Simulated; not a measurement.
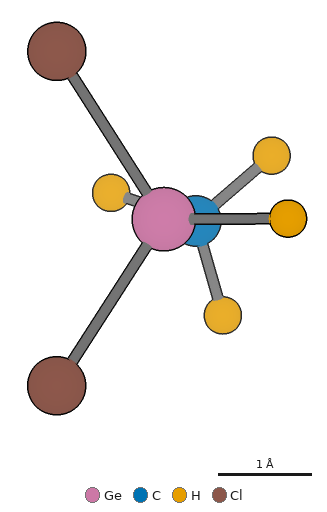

Starting structure of CH4Cl2Ge. The picture is a ball-and-stick view, seen from a free direction.

The run prepares the start of a later molecular dynamics calculation, from a guessed geometry.

Theory: RKS B3LYP-D4/def2-SVP.

The input:
```yaml
crystal:
  periodic: [false, false, false]
  atoms:
    - { symbol: Ge, position_ang: [0.0, 0.0, 0.0] }
    - { symbol: C, position_ang: [0.0, 0.0, 1.96] }
    - { symbol: H, position_ang: [-0.9996, -0.3092, 2.3305] }
    - { symbol: H, position_ang: [0.7676, -0.7111, 2.3305] }
    - { symbol: H, position_ang: [0.232, 1.0203, 2.3305] }
    - { symbol: Cl, position_ang: [2.0935, 0.0, -0.7393] }
    - { symbol: H, position_ang: [-0.73, 1.2648, -0.5162] }
    - { symbol: Cl, position_ang: [-1.0456, -1.8115, -0.7393] }
basis:
  gaussian: { orbitals: def2-SVP }
hamiltonian:
  xc: b3lyp
  dispersion: d4
relax:
  f_tol: 0.02
  max_steps: 40
```

Command:
```bash
dft run input.yaml --threads 4 --pin off --max-ram 5120MiB --backend cpu --events-out ev --progress --plain --runs-dir out
```

Q: Where does the relaxation end?

A: The atom that moves furthest after the best rigid fit is H5 (0.25 Å). By element the largest moves are H 0.25 Å, Cl 0.15 Å, Ge 0.05 Å, C 0.01 Å. Some distances before and after: Ge1–Cl6 2.220 → 2.174 Å, Ge1–C2 1.960 → 1.945 Å, Ge1–H7 1.549 → 1.537 Å, C2–H3 1.110 → 1.100 Å. Bond angles that change, for instance: C2–Ge1–H7 109.5° → 116.5°. After 7 accepted moves (10 points after the start) the energy has fallen by 1.81 kcal/mol. Largest force component: 0.73 eV/Å at the start, 0.014 eV/Å at the end. The line search rejected the trial steps at points 4, 6, 7 of the run, counted from 0. The forces were under the threshold at step 8 (counted from 0), but the run went on from there. The run took 27 s on 4 threads of Intel(R) Xeon(R) Platinum 8259CL CPU @ 2.50GHz (Skylake/Cascade Lake) (shared host), peak memory 0.29 GiB.

History of the run:

```csv
step,"E − E(0), kcal/mol","largest force component, eV/Å",note
0,0.00,0.7290,
1,-1.40,0.2390,
2,-1.69,0.0600,
3,-1.77,0.0275,
4,-1.77,0.1891,rejected
5,-1.80,0.0310,
6,-1.80,0.1122,rejected
7,-1.76,0.1473,rejected
8,-1.81,0.0108,
9,-1.81,0.0409,
10,-1.81,0.0142,
```

Final geometry:

```xyz
8

Ge   -0.0295    0.0310    0.0212
C     0.0030   -0.0086    1.9650
H    -1.0234   -0.1038    2.3505
H     0.5987   -0.8708    2.2975
H     0.4576    0.9180    2.3470
Cl    2.0186    0.1302   -0.7024
H    -0.8070    1.1866   -0.6288
Cl   -0.9000   -1.8292   -0.6933
```

The end point in the same view:

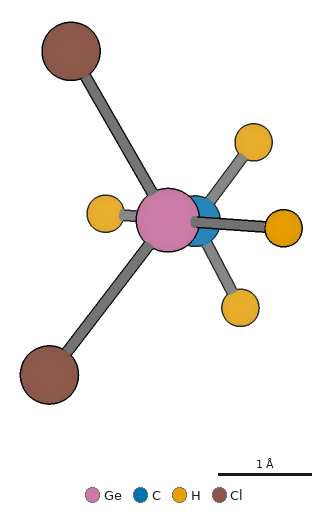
